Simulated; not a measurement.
# Al4Ga4As8 interface cell: levels of theory

The task, for Al4Ga4As8 interface cell: compare levels of theory; the runs are relaxing the atoms and single point.

Program: an electronic-structure code. Level of theory: DFT PBEsol, scalar-relativistic, plane waves, PAW, and further levels as typed in the inputs. These are calculated values, not measurements.

## (1) The system as given

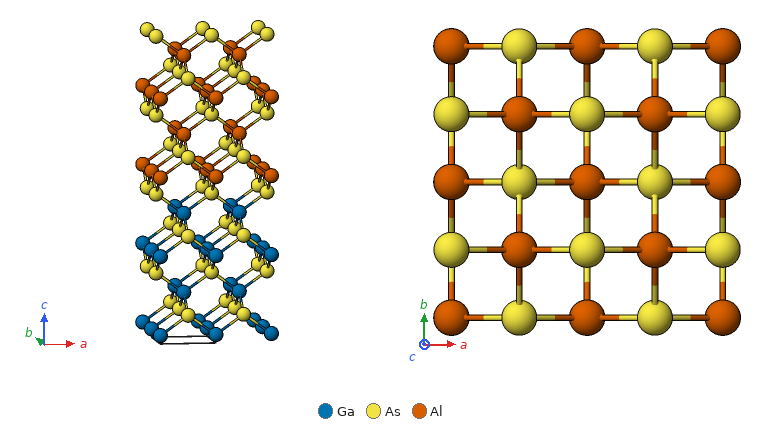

Start, viewed from the side (left, normal up) and from above (right); gallium blue, arsenic yellow, aluminium orange. 2×2×1 cells are drawn. Atoms on the faces are drawn again on the opposite ones.

As a file:

```
Ga As Al
1.0
     3.99727    0.00000    0.00000
     0.00000    3.99727    0.00000
     0.00000    0.00000   22.61200
Ga As Al
4 8 4
Direct
  0.00000 0.00000 0.00000
  0.50000 0.50000 0.12500
  0.00000 0.00000 0.25000
  0.50000 0.50000 0.37500
  0.50000 0.00000 0.06250
  0.00000 0.50000 0.18750
  0.50000 0.00000 0.31250
  0.00000 0.50000 0.43750
  0.50000 0.00000 0.56250
  0.00000 0.50000 0.68750
  0.50000 0.00000 0.81250
  0.00000 0.50000 0.93750
  0.00000 0.00000 0.50000
  0.50000 0.50000 0.62500
  0.00000 0.00000 0.75000
  0.50000 0.50000 0.87500
```

## (2) Relaxing the atoms: Al4Ga4As8 interface cell, no spin

The input, input.yaml:

```yaml
crystal:
  lattice:
    - [3.997274634, 0.0, 0.0]
    - [0.0, 3.997274634, 0.0]
    - [0.0, 0.0, 22.612]
  atoms:
    - { symbol: Ga, position: [0.0, 0.0, 0.0] }
    - { symbol: As, position: [0.5, 0.0, 0.0625] }
    - { symbol: Ga, position: [0.5, 0.5, 0.125] }
    - { symbol: As, position: [0.0, 0.5, 0.1875] }
    - { symbol: Ga, position: [0.0, 0.0, 0.25] }
    - { symbol: As, position: [0.5, 0.0, 0.3125] }
    - { symbol: Ga, position: [0.5, 0.5, 0.375] }
    - { symbol: As, position: [0.0, 0.5, 0.4375] }
    - { symbol: Al, position: [0.0, 0.0, 0.5] }
    - { symbol: As, position: [0.5, 0.0, 0.5625] }
    - { symbol: Al, position: [0.5, 0.5, 0.625] }
    - { symbol: As, position: [0.0, 0.5, 0.6875] }
    - { symbol: Al, position: [0.0, 0.0, 0.75] }
    - { symbol: As, position: [0.5, 0.0, 0.8125] }
    - { symbol: Al, position: [0.5, 0.5, 0.875] }
    - { symbol: As, position: [0.0, 0.5, 0.9375] }
scf:
  occupations: { method: fixed }
  n_extra_bands: 4
output:
  forces: true
  stress: false
  write_density: true
  write_potential: true
  elf: true
  volumetric_format: npy
kpoints:
  mp_grid: { grid: [6, 6, 1] }
hamiltonian:
  xc: pbesol
relax:
  f_tol: 0.01
  max_steps: 120
```

Started as:

```console
dft run input.yaml --threads 4 --pin off --max-ram 11264MiB --backend cpu --events-out ev --progress --plain --runs-dir out
```

Standard output, shortened:

```text
Warning: RAYON_NUM_THREADS=4 ignored (pool sized by the plan → 4); use --threads N
scf.n_extra_bands = 4 over 92 filled bands (N_el = 184.0): the run solves 96 bands
[...]
Pseudopotentials: kind: paw
Pseudopotential: Ga, paw, valence charge 13, recommended cutoff 420 eV (normal), Ga.paw
Pseudopotential: As, paw, valence charge 15, recommended cutoff 420 eV (normal), As.paw
Pseudopotential: Al, paw, valence charge 3, recommended cutoff 420 eV (normal), Al.paw
Functional definition: PBEsol
[...]
Crystal: 16 atoms, lattice volume = 361.299 Å³
Basis set: ecut = 420 eV, 7091 PW (Γ), exchange–correlation on 54×54×320 points (8 copies of the dense FFT grid, shifted against one another)
Bands: 96, of which v1, the nominal top of the filled ones, is band 92 counted from 1 (91 counted from 0)
Symmetry: 8 space group operations
Space group: P-4m2 (ITA 115), of the structure as read, at distance tolerance 7.1e-5 Å
k-points: 10 of 36
[...]
SCF iter   1: F=—  HF=-55581.157447 eV  |F-HF|=—  |Δ(HF+E_count)|=         —  Δρ=2.94e-3  dr2=5.53e-2  ethr=1.77e-3  ⟨swp⟩=4.8  Hψ=3328  notcnv=0  defer=8
[...]
relax step   1: F+E_penalty+E_count = -55581.13555022 eV  Δ(F+E_penalty+E_count) = +0.000e0 eV  max|allowed force component| = 3.269e-2 eV/Å  Δτ_max = 0.0000 Å  (6 SCF iters, dr2 threshold 2.50e-6 eV, accepted)
[...]
--- Relaxed structure (2 steps of the walk, 2 accepted, 0 SCFs on fresh bases) ---
  F+E_penalty+E_count = -55581.13643661 eV   max|allowed force component| = 5.468e-3 eV/Å
  atoms:
    - { symbol: Ga, position: [-1.1029163844667028e-19, -7.528293183832952e-35, 0.0007024531443060188] }
    - { symbol: As, position: [0.49999999999999994, -3.011317273533181e-36, 0.06298459531126943] }
    - { symbol: Ga, position: [0.49999999999999994, 0.49999999999999994, 0.12522721934191408] }
    - { symbol: As, position: [7.543349770200618e-34, 0.49999999999999994, 0.18750000000000003] }
    - { symbol: Ga, position: [3.567553752106131e-20, -9.937347002659496e-35, 0.24977278065808595] }
    - { symbol: As, position: [0.49999999999999994, -3.011317273533181e-36, 0.31201540468873057] }
    - { symbol: Ga, position: [0.49999999999999994, 0.49999999999999994, 0.37429754685569405] }
    - { symbol: As, position: [1.0794053591203792e-19, 0.49999999999999994, 0.4368125211492243] }
    - { symbol: Al, position: [1.0865891548413608e-19, -3.011317273533181e-36, 0.4993079457526092] }
    - { symbol: As, position: [0.49999999999999994, -3.011317273533181e-36, 0.5620240503905374] }
    - { symbol: Al, position: [0.49999999999999994, 0.49999999999999994, 0.6247631250312047] }
    - { symbol: As, position: [-9.801837725350504e-34, 0.49999999999999994, 0.6875] }
    - { symbol: Al, position: [-3.719156021609566e-20, 1.897129882325904e-34, 0.7502368749687954] }
    - { symbol: As, position: [0.49999999999999994, -3.011317273533181e-36, 0.8129759496094626] }
    - { symbol: Al, position: [0.49999999999999994, 0.49999999999999994, 0.8756920542473909] }
    - { symbol: As, position: [-1.0794053591203759e-19, 0.49999999999999994, 0.9381874788507756] }
```

Run time: 21 s. Hardware: 4 threads of Arm Neoverse V2, shared host; peak memory 1.2 GiB.

Relaxation path:

| step | E - E(step 1) (eV/cell) | largest force component (eV/Å) |
| --- | --- | --- |
| 1 | 0.0000 | 0.0327 |
| 2 | -0.0009 | 0.0055 |

Step 1 is the start.

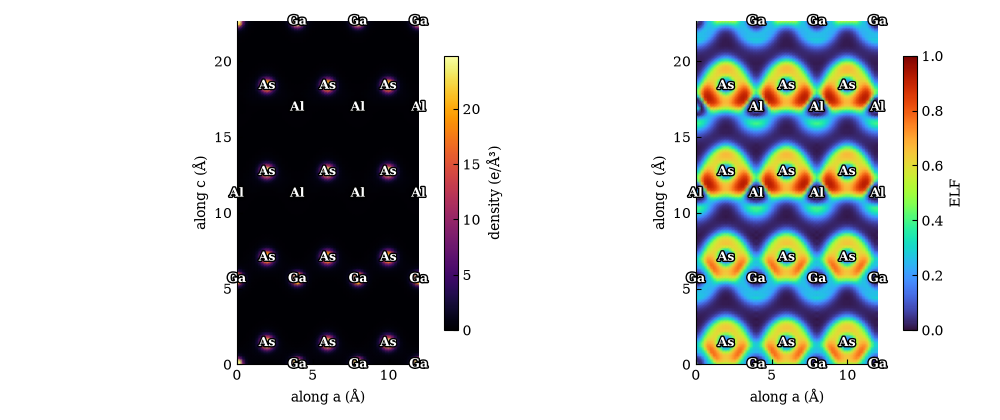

Density (left) and ELF (right) in a lattice plane of the grid's cell (edges 4.00 and 22.61 Å, at 0.000 of the third edge), which holds Ga and As and Al. Only atoms in the plane are labelled; the density scale stops at 24.79 e/Å³. Both are smooth fields of the valence electrons: close to the nuclei they are not physical.

The highest ELF values outside the cores: 0.92 on the Al–As line, 1.0 Å from Al; 0.78 on the As–Ga line, 1.1 Å from As.

## (3) Single point: LDA

It takes the final geometry of step 2.

The input, input.yaml:

```yaml
crystal:
  lattice:
    - [3.997274634, 0.0, 0.0]
    - [0.0, 3.997274634, 0.0]
    - [0.0, 0.0, 22.612]
  atoms:
    - { symbol: Ga, position: [0.0, 0.0, 0.0007024531] }
    - { symbol: As, position: [0.5, 0.0, 0.0629845953] }
    - { symbol: Ga, position: [0.5, 0.5, 0.1252272193] }
    - { symbol: As, position: [0.0, 0.5, 0.1875] }
    - { symbol: Ga, position: [0.0, 0.0, 0.2497727807] }
    - { symbol: As, position: [0.5, 0.0, 0.3120154047] }
    - { symbol: Ga, position: [0.5, 0.5, 0.3742975469] }
    - { symbol: As, position: [0.0, 0.5, 0.4368125211] }
    - { symbol: Al, position: [0.0, 0.0, 0.4993079458] }
    - { symbol: As, position: [0.5, 0.0, 0.5620240504] }
    - { symbol: Al, position: [0.5, 0.5, 0.624763125] }
    - { symbol: As, position: [0.0, 0.5, 0.6875] }
    - { symbol: Al, position: [0.0, 0.0, 0.750236875] }
    - { symbol: As, position: [0.5, 0.0, 0.8129759496] }
    - { symbol: Al, position: [0.5, 0.5, 0.8756920542] }
    - { symbol: As, position: [0.0, 0.5, 0.9381874789] }
scf:
  occupations: { method: fixed }
  n_extra_bands: 4
output: {}
kpoints:
  mp_grid: { grid: [6, 6, 1] }
hamiltonian:
  xc: lda
```

Started as:

```console
dft run input.yaml --threads 4 --pin off --max-ram 11264MiB --backend cpu --events-out ev --progress --plain --runs-dir out
```

Standard output, shortened:

```text
Warning: RAYON_NUM_THREADS=4 ignored (pool sized by the plan → 4); use --threads N
scf.n_extra_bands = 4 over 92 filled bands (N_el = 184.0): the run solves 96 bands
[...]
Pseudopotentials: kind: paw
Pseudopotential: Ga, paw, valence charge 13, recommended cutoff 420 eV (normal), Ga.paw
Pseudopotential: As, paw, valence charge 15, recommended cutoff 420 eV (normal), As.paw
Pseudopotential: Al, paw, valence charge 3, recommended cutoff 420 eV (normal), Al.paw
Functional definition: SPW92
[...]
Crystal: 16 atoms, lattice volume = 361.299 Å³
Basis set: ecut = 420 eV, 7091 PW (Γ)
Bands: 96, of which v1, the nominal top of the filled ones, is band 92 counted from 1 (91 counted from 0)
Symmetry: 8 space group operations
Space group: P-4m2 (ITA 115), of the structure as read, at distance tolerance 7.1e-5 Å
k-points: 10 of 36
[...]
SCF iter   1: F=—  HF=-55075.067403 eV  |F-HF|=—  |Δ(HF+E_count)|=         —  Δρ=4.55e-3  dr2=4.60e-2  ethr=1.77e-3  ⟨swp⟩=4.8  Hψ=3323  notcnv=0  defer=10
[...]
SCF iter   8: F=-55075.047610 eV  HF=-55075.047610 eV  |F-HF|=6.89e-8  |Δ(HF+E_count)|=   1.43e-8  Δρ=2.80e-6  dr2=2.17e-8  ethr=5.43e-11  ⟨swp⟩=3.0  Hψ=2684  notcnv=0
[...]
SCF converged after 8 iterations
Free energy (F): -55075.047610 eV
[...]
E sigma→0 (E₀):  -55075.047610 eV
Fermi energy:    7.075543 eV
[...]
```

It took 7.6 s on 4 threads of Arm Neoverse V2, shared host; peak memory 1 GiB.

## (4) Single point: PBE

It takes the final geometry of step 2.

Changes to input.yaml since step 3:

```diff
@@ -29,2 +29,2 @@
 hamiltonian:
-  xc: lda
+  xc: pbe
```

Started as:

```console
dft run input.yaml --threads 4 --pin off --max-ram 11264MiB --backend cpu --events-out ev --progress --plain --runs-dir out
```

Standard output, shortened:

```text
[... 37 lines left out ...]
SCF 1 converged in 8 iterations: F = -56137.682115 eV  dr2 = 1.63e-8
SCF converged after 8 iterations
Free energy (F): -56137.682115 eV
Harris-Foulkes:  -56137.682115 eV  (|F-HF|=1.81e-9)
Internal energy: -56137.682115 eV  (E = F + TS)
E sigma→0 (E₀):  -56137.682115 eV
Fermi energy:    7.353726 eV
--- Per-component energies (eV) ---
  E_band       = -2335.770327
  E_kinetic    = 1385.782657
  E_local      = -33442.176577  (includes V_loc(G=0)·N_el)
  E_nonlocal   = -3622.618127
  E_hartree    = 17067.872085
  E_xc         = -1070.636475
  E_vxc        = -984.237163  (∫ρ·V_xc dr)
  E_paw        = -24509.641843  (= ΣΔE_a)
  E_vpaw       = 191.749884  (= ΣTr[D̂ρ^β])
  E_aug_tail   = -0.000509  (compensation charges beyond the density's cutoff)
  E_ewald      = -11946.263326
  E_smearing   = -0.000000  (= −TS)
  E_closure    = -0.000000  (closes the sum)
  Σ components = -56137.682115   (vs F -56137.682115, Δ=0.00e0)
```

Run time: 6.7 s. Hardware: 4 threads of Arm Neoverse V2, shared host; peak memory 1.1 GiB.

## (5) Single point: r2SCAN

It takes the final geometry of step 2.

Changes to input.yaml since step 4:

```diff
@@ -25,3 +25,7 @@
   n_extra_bands: 4
-output: {}
+output:
+  write_density: true
+  write_potential: true
+  elf: true
+  volumetric_format: npy
 kpoints:
@@ -29,2 +33,2 @@
 hamiltonian:
-  xc: pbe
+  xc: r2scan
```

Started as:

```console
dft run input.yaml --threads 4 --pin off --max-ram 11264MiB --backend cpu --events-out ev --progress --plain --runs-dir out
```

Standard output, shortened:

```text
Warning: RAYON_NUM_THREADS=4 ignored (pool sized by the plan → 4); use --threads N
scf.n_extra_bands = 4 over 92 filled bands (N_el = 184.0): the run solves 96 bands
[...]
Pseudopotentials: kind: paw
Pseudopotential: Ga, paw, valence charge 13, recommended cutoff 500 eV (meta_gga), Ga.paw
Pseudopotential: As, paw, valence charge 15, recommended cutoff 500 eV (meta_gga), As.paw
Pseudopotential: Al, paw, valence charge 3, recommended cutoff 500 eV (meta_gga), Al.paw
Functional definition: r2SCAN
[...]
Crystal: 16 atoms, lattice volume = 361.299 Å³
Basis set: ecut = 500 eV, 9147 PW (Γ), exchange–correlation on 120×120×720 points (64 copies of the dense FFT grid, shifted against one another)
Bands: 96, of which v1, the nominal top of the filled ones, is band 92 counted from 1 (91 counted from 0)
Symmetry: 8 space group operations
Space group: P-4m2 (ITA 115), of the structure as read, at distance tolerance 7.1e-5 Å
k-points: 10 of 36
[...]
SCF iter   1: F=—  HF=-56247.818383 eV  |F-HF|=—  |Δ(HF+E_count)|=         —  Δρ=6.11e-3  dr2=8.09e-2  dr2_τ=5.46e-2  ethr=1.77e-3  ⟨swp⟩=4.9  Hψ=3328  notcnv=0  defer=9
[...]
SCF iter   9: F=-56247.940490 eV  HF=-56247.940490 eV  |F-HF|=4.29e-9  |Δ(HF+E_count)|=   4.92e-8  Δρ=1.49e-6  dr2=1.09e-8  dr2_τ=8.96e-11  ethr=5.43e-11  ⟨swp⟩=5.9  Hψ=3278  notcnv=0
[...]
SCF converged after 9 iterations
Free energy (F): -56247.940490 eV
[...]
E sigma→0 (E₀):  -56247.940490 eV
Fermi energy:    7.132831 eV
[...]
--- Band table (eV; the first three rows and the last of 10) ---
[...]
```

Run time: 20 s. Hardware: 4 threads of Arm Neoverse V2, shared host; peak memory 1.8 GiB.

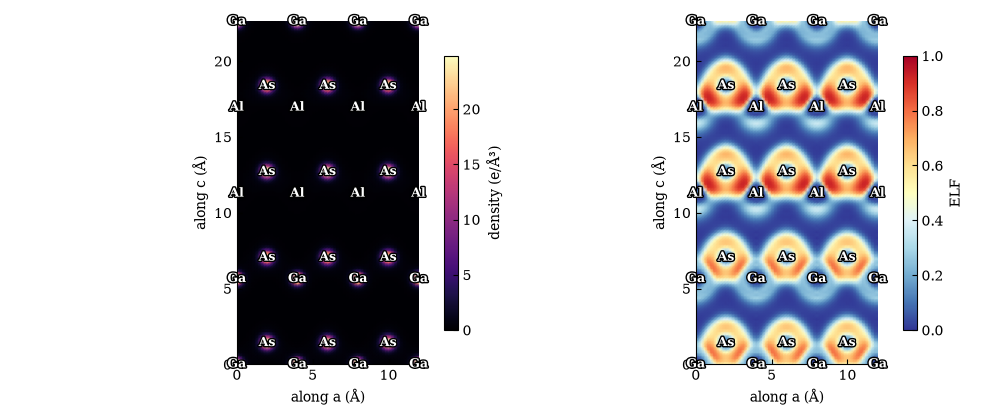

Density (left) and ELF (right) in a lattice plane of the grid's cell (edges 4.00 and 22.61 Å, at 0.000 of the third edge), which holds Ga and As and Al. Only atoms in the plane are labelled; the density scale stops at 24.82 e/Å³. Both are smooth fields of the valence electrons: close to the nuclei they are not physical.

Maxima of ELF outside the ion cores: 0.93 on the Al–As line, 1.0 Å from Al; 0.80 on the As–Ga line, 1.1 Å from As.

## (6) Single point: PBE with spin-orbit coupling

It takes the final geometry of step 2.

Changes to input.yaml since step 5:

```diff
@@ -25,7 +25,3 @@
   n_extra_bands: 4
-output:
-  write_density: true
-  write_potential: true
-  elf: true
-  volumetric_format: npy
+output: {}
 kpoints:
@@ -33,2 +29,6 @@
 hamiltonian:
-  xc: r2scan
+  xc: pbe
+  pseudopotentials: { kind: paw_fr }
+magnetization:
+  noncollinear: true
+  spin_orbit: true
```

Started as:

```console
dft run input.yaml --threads 4 --pin off --max-ram 11264MiB --backend cpu --events-out ev --progress --plain --runs-dir out
```

Standard output, shortened:

```text
[...]
SCF converged after 10 iterations
Magnetization: |M| = 0.0000 μB,  M = (+0.0000, +0.0000, +0.0000) μB
Absolute magnetization: 0.0000 μB (∫|m|)
  site 0: m = (+0.0000, +0.0000, +0.0000) μB, |m| = 0.0000 μB  (R = 1.01 Å)
  site 1: m = (+0.0000, +0.0000, +0.0000) μB, |m| = 0.0000 μB  (R = 1.01 Å)
  site 2: m = (+0.0000, +0.0000, +0.0000) μB, |m| = 0.0000 μB  (R = 1.01 Å)
  site 3: m = (+0.0000, +0.0000, +0.0000) μB, |m| = 0.0000 μB  (R = 1.01 Å)
  site 4: m = (+0.0000, +0.0000, +0.0000) μB, |m| = 0.0000 μB  (R = 1.01 Å)
  site 5: m = (+0.0000, +0.0000, +0.0000) μB, |m| = 0.0000 μB  (R = 1.01 Å)
  site 6: m = (+0.0000, +0.0000, +0.0000) μB, |m| = 0.0000 μB  (R = 1.01 Å)
  site 7: m = (+0.0000, +0.0000, +0.0000) μB, |m| = 0.0000 μB  (R = 1.01 Å)
  site 8: m = (+0.0000, +0.0000, +0.0000) μB, |m| = 0.0000 μB  (R = 1.01 Å)
  site 9: m = (+0.0000, +0.0000, +0.0000) μB, |m| = 0.0000 μB  (R = 1.01 Å)
  site 10: m = (+0.0000, +0.0000, +0.0000) μB, |m| = 0.0000 μB  (R = 1.01 Å)
  site 11: m = (+0.0000, +0.0000, +0.0000) μB, |m| = 0.0000 μB  (R = 1.01 Å)
  site 12: m = (+0.0000, +0.0000, +0.0000) μB, |m| = 0.0000 μB  (R = 1.01 Å)
  site 13: m = (+0.0000, +0.0000, +0.0000) μB, |m| = 0.0000 μB  (R = 1.01 Å)
  site 14: m = (+0.0000, +0.0000, +0.0000) μB, |m| = 0.0000 μB  (R = 1.01 Å)
  site 15: m = (+0.0000, +0.0000, +0.0000) μB, |m| = 0.0000 μB  (R = 1.01 Å)
Free energy (F): -56139.026247 eV
[...]
E sigma→0 (E₀):  -56139.026247 eV
Fermi energy:    7.457496 eV
[...]
```

Wall time 1.7 min (4 threads of Arm Neoverse V2, shared host); peak memory 5.3 GiB.

## (7) Single point: HSE06, no spin, mesh 4×4×1

It takes the final geometry of step 2. The density is read from an earlier step.

Changes to input.yaml since step 6:

```diff
@@ -27,8 +27,10 @@
 kpoints:
-  mp_grid: { grid: [6, 6, 1] }
+  mp_grid: { grid: [4, 4, 1] }
 hamiltonian:
-  xc: pbe
-  pseudopotentials: { kind: paw_fr }
-magnetization:
-  noncollinear: true
-  spin_orbit: true
+  xc: hse06
+checkpoint:
+  read: start.run
+  write: ck
+  compress: false
+  write_wavefunctions: false
+  write_every: 100000
```

Started as:

```console
dft run input.yaml --threads 4 --pin off --max-ram 11264MiB --backend cpu --events-out ev --progress --plain --runs-dir out
```

Standard output, shortened:

```text
Warning: checkpoint.read: hamiltonian.xc differs: saved pbe, current hse06; the SCF iterates under this deck's functional from the saved state
Warning: RAYON_NUM_THREADS=4 ignored (pool sized by the plan → 4); use --threads N
scf.n_extra_bands = 4 over 92 filled bands (N_el = 184.0): the run solves 96 bands
[...]
Pseudopotentials: kind: paw
Pseudopotential: Ga, paw, valence charge 13, recommended cutoff 420 eV (normal), Ga.paw
Pseudopotential: As, paw, valence charge 15, recommended cutoff 420 eV (normal), As.paw
Pseudopotential: Al, paw, valence charge 3, recommended cutoff 420 eV (normal), Al.paw
Functional definition: HSE06
[...]
davidson cushion auto → on  (no smearing: the cushion is to keep the highest requested band from converging to the state above it; pin scf.eigensolver.cushion to override)
Crystal: 16 atoms, lattice volume = 361.299 Å³
Basis set: ecut = 420 eV, 7091 PW (Γ)
[...]
hybrid outer 1: dexx = +7.943e-2 eV, tail = 4.84e-4 eV
[...]
Frozen-core exchange: fock
[...]
SCF iter   5: F=-56151.365244 eV  HF=-56151.365244 eV  |F-HF|=1.31e-8  |Δ(HF+E_count)|=   3.72e-7  Δρ=3.27e-6  dr2=3.05e-8  ethr=9.51e-11  ⟨swp⟩=4.8  Hψ=1387  notcnv=0  defer=12
[...]
hybrid outer 2: dexx = +1.222e-5 eV, tail = 3.39e-7 eV, Δε = 4.07e-3 eV (about 1.05e-4 eV left of the loop's levels)
hybrid SCF converged: 2 outer / 13 inner (+5 warm-up), last move |dexx| = 1.22e-5 eV, tail = 3.39e-7 eV
Stability not checked: this state was not tested for a lower state beside it, because the functional holds exact exchange (a hybrid, or Hartree-Fock), whose exchange loop this test does not read (fock_operator; see scf.lower_state_search)
Free energy (F): -56151.365121 eV
Frozen-core exchange: fock
[...]
E sigma→0 (E₀):  -56151.365121 eV
Fermi energy:    6.932763 eV
[...]
--- Band table (eV; the first three rows and the last of 6) ---
[...]
  guard bands above this table: 3 of the run's 96 bands, where the rule asks 9: the bands that hold charge and the lowest empty level above them stay in the table. The solve was not asked for them (output.publish_guard_bands: true or output.eigenvalues: true publishes all)
```

It took 87 s on 4 threads of Arm Neoverse V2, shared host; peak memory 4.5 GiB.

## (8) The runs side by side

| step | level | k mesh | energy (eV) | gap on the mesh (eV) | time |
| --- | --- | --- | --- | --- | --- |
| 2 | PBEsol | 6×6×1 | -55581.136 | 1.06 | 21 s |
| 3 | LDA | 6×6×1 | -55075.048 | n/a | 7.6 s |
| 4 | PBE | 6×6×1 | -56137.682 | n/a | 6.7 s |
| 5 | r2SCAN | 6×6×1 | -56247.940 | 1.58 | 20 s |
| 6 | PBE with spin-orbit coupling | 6×6×1 | -56139.026 | n/a | 1.7 min |
| 7 | HSE06 | 4×4×1 | -56151.365 | 1.90 | 87 s |

Totals of different systems or levels have different zeros; only balanced differences at one level mean anything.

In words: The rows set the runs side by side; convergence of the settings was not tested in this session.
